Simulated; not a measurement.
## Frequency calculation of C3H11AlO

C3H11AlO, SMILES C[Al-](C)(C)[OH2+], computed with MP2/6-31G*, RHF.

The geometry was optimised with MP2/6-31G*. Figures and captions count atoms from 1; the log counts them from 0 in places.

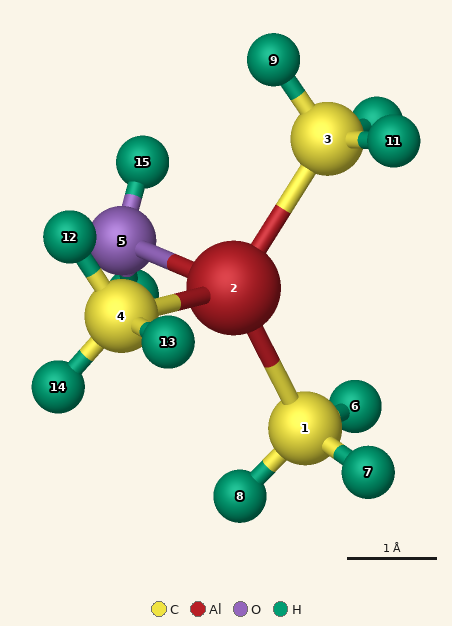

**Figure 1.** The structure as given in the input (ball-and-stick view, seen at a tilt; atoms are numbered from 1 in the order of the input). Sticks mark near contacts.

**The input**
```yaml
crystal:
  periodic: [false, false, false]
  atoms:
    - {symbol: C, position_ang: [-0.638016, 0.727038, -1.723456]}
    - {symbol: Al, position_ang: [0.086205, -0.145713, -0.086198]}
    - {symbol: C, position_ang: [1.709876, 0.657948, 0.741222]}
    - {symbol: C, position_ang: [-0.207913, -2.090373, 0.139471]}
    - {symbol: O, position_ang: [-1.290944, 0.685043, 1.249071]}
    - {symbol: H, position_ang: [-0.574248, 1.822462, -1.702579]}
    - {symbol: H, position_ang: [-0.074297, 0.410571, -2.609365]}
    - {symbol: H, position_ang: [-1.683997, 0.464694, -1.927839]}
    - {symbol: H, position_ang: [1.855186, 0.360870, 1.787790]}
    - {symbol: H, position_ang: [1.723032, 1.754854, 0.708359]}
    - {symbol: H, position_ang: [2.613119, 0.331122, 0.211977]}
    - {symbol: H, position_ang: [-0.014304, -2.428426, 1.163890]}
    - {symbol: H, position_ang: [0.457857, -2.670698, -0.511196]}
    - {symbol: H, position_ang: [-1.230766, -2.392622, -0.112750]}
    - {symbol: H, position_ang: [-0.826752, 1.241023, 1.900967]}
    - {symbol: H, position_ang: [-1.904039, 1.272197, 0.770615]}
basis:
  gaussian:
    orbitals: "6-31G*"
correlation:
  method: mp2
phonons:
  temperatures: {t_min: 298.15, t_max: 298.15, t_step: 1}
```

Command:
```bash
dft run in.yaml --threads 1 --pin off --max-ram 3480MiB --events-out events.jsonl --progress --plain --runs-dir runs
```

**Log**
```
Functional definition: HF
  name "HF"
  exchange = exact_x
  correlation = 0
these checks for a lower state are left out or cut short: cluster_reference
1176 factors; integrals over basis functions are off by at most 4.3e-4 eV
mean field evaluation 1: about -11881.3251 eV, gradient 4.2e1 eV
mean field evaluation 2: about -11881.3742 eV, gradient 4.2e1 eV
mean field evaluation 4: about -11885.6581 eV, gradient 3.4e0 eV
mean field evaluation 8: about -11885.6987 eV, gradient 1.1e-4 eV
mean field -11885.69869906 eV, -436.7913707746 hartree, gradient 2.5e-6 eV, S^2 0.000000; 0 other end points of the search recorded, 0 dependent functions left out
9 core orbitals not correlated: weight in the atoms' cores, before any rotation towards them, 1.000 or more for the frozen orbitals, at most 0.000 for the correlated occupied ones
reference -11885.69869906 eV, -436.7913707746 hartree; 16, 16 occupied and 76, 76 virtual orbitals, 1176 factors
second order -17.49131996 eV of doubles, -0.00000000 eV of singles
the calculation of the forces begins
these checks for a lower state are left out or cut short: starts, cluster_reference, orbital_swaps, neighbouring_geometries, increment
1176 factors; integrals over basis functions are off by at most 4.3e-4 eV
mean field evaluation 16: about -11885.6984 eV, gradient 4.9e-5 eV
mean field -11885.69836022 eV, -436.7913583223 hartree, gradient 1.9e-6 eV, S^2 0.000000; 0 other end points of the search recorded, 0 dependent functions left out
[... from here on the field's lines of each further geometry are left out, up to the last ...]
9 core orbitals not correlated: weight in the atoms' cores, before any rotation towards them, 1.000 or more for the frozen orbitals, at most 0.000 for the correlated occupied ones
reference -11885.70015519 eV, -436.7914242864 hartree; 16, 16 occupied and 76, 76 virtual orbitals, 1176 factors
second order -17.48981694 eV of doubles, -0.00000000 eV of singles
the calculation of the forces begins
these checks for a lower state are left out or cut short: starts, cluster_reference, orbital_swaps, neighbouring_geometries, increment
1176 factors; integrals over basis functions are off by at most 4.3e-4 eV
mean field -11885.69714395 eV, -436.7913136252 hartree, gradient 2.6e-6 eV, S^2 0.000000; 0 other end points of the search recorded, 0 dependent functions left out
9 core orbitals not correlated: weight in the atoms' cores, before any rotation towards them, 1.000 or more for the frozen orbitals, at most 0.000 for the correlated occupied ones
reference -11885.69714395 eV, -436.7913136252 hartree; 16, 16 occupied and 76, 76 virtual orbitals, 1176 factors
second order -17.49282919 eV of doubles, -0.00000000 eV of singles
the calculation of the forces begins
Total energy: -11903.19001903 eV, -437.4341649272 hartree
Atom 0 at    -0.638016     0.727038    -1.723456 Å, force     0.000413     0.000322    -0.000196 eV/Å
Atom 1 at     0.086205    -0.145713    -0.086198 Å, force     0.000258    -0.000519    -0.000293 eV/Å
Atom 2 at     1.709876     0.657948     0.741222 Å, force     0.000192     0.000335    -0.000401 eV/Å
Atom 3 at    -0.207913    -2.090373     0.139471 Å, force     0.000532     0.000346    -0.000429 eV/Å
Atom 4 at    -1.290944     0.685043     1.249071 Å, force     0.000721    -0.001743    -0.000730 eV/Å
Atom 5 at    -0.574248     1.822462    -1.702579 Å, force     0.000063    -0.000048     0.000156 eV/Å
Atom 6 at    -0.074297     0.410571    -2.609365 Å, force    -0.000526     0.000249    -0.000411 eV/Å
Atom 7 at    -1.683997     0.464694    -1.927839 Å, force    -0.000044    -0.000120     0.000342 eV/Å
Atom 8 at     1.855186     0.360870     1.787790 Å, force    -0.000304    -0.000117     0.000022 eV/Å
Atom 9 at     1.723032     1.754854     0.708359 Å, force    -0.000183    -0.000072    -0.000061 eV/Å
Atom 10 at     2.613119     0.331122     0.211977 Å, force     0.000410     0.000238     0.000554 eV/Å
Atom 11 at    -0.014304    -2.428426     1.163890 Å, force    -0.000139     0.000146     0.000278 eV/Å
Atom 12 at     0.457857    -2.670698    -0.511196 Å, force    -0.000485    -0.000400     0.000451 eV/Å
Atom 13 at    -1.230766    -2.392622    -0.112750 Å, force    -0.000298     0.000178     0.000110 eV/Å
Atom 14 at    -0.826752     1.241023     1.900967 Å, force     0.000165     0.000579     0.000818 eV/Å
Atom 15 at    -1.904039     1.272197     0.770615 Å, force    -0.000776     0.000626    -0.000209 eV/Å
Dipole moment:    -0.442486     0.616966     0.438674 e Å
Vibrations: 90.97 97.84 109.52 110.59 133.56 140.50 172.12 177.46 182.62 344.17 491.80 523.14 533.25 601.17 619.19 621.06 668.92 712.07 767.16 795.86 802.93 1315.90 1319.60 1323.77 1518.49 1518.49 1521.08 1528.21 1530.29 1532.05 1700.77 3069.70 3070.32 3078.97 3152.24 3153.21 3158.68 3159.37 3162.72 3170.57 3727.89 3851.33 cm⁻¹, zero-point energy 3.673622 eV
Checks for a lower state left out: cluster_reference
```

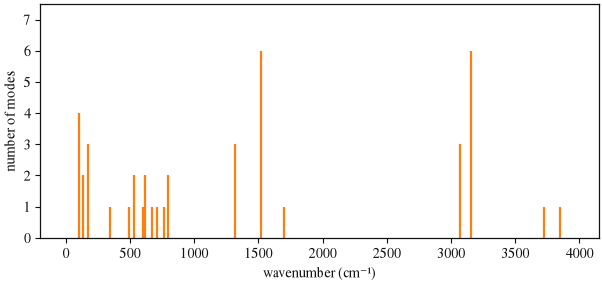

**Figure 2.** Harmonic vibrational wavenumbers from the force constants; neighbouring modes closer than 17 cm⁻¹ are counted in one stick. 42 modes from 91 to 3851 cm⁻¹, none imaginary.

**Results in brief**

```tsv
quantity	value
outcome	converged
total energy	−437.434165 hartree
SCF energy	−436.791371 hartree
MP2 energy	−437.434165 hartree
correlation energy	−0.642794 hartree
basis functions	101
largest force	0.002 eV/Å
SCF solution under orbital rotations	stable
zero-point energy	0.135003 hartree
wavenumbers, lowest and highest	91 and 3851 cm⁻¹
hardware	1 thread of Arm Neoverse V1, 24 GiB of memory available, shared host
wall time	8.7 min
peak memory	0.29 GiB
```
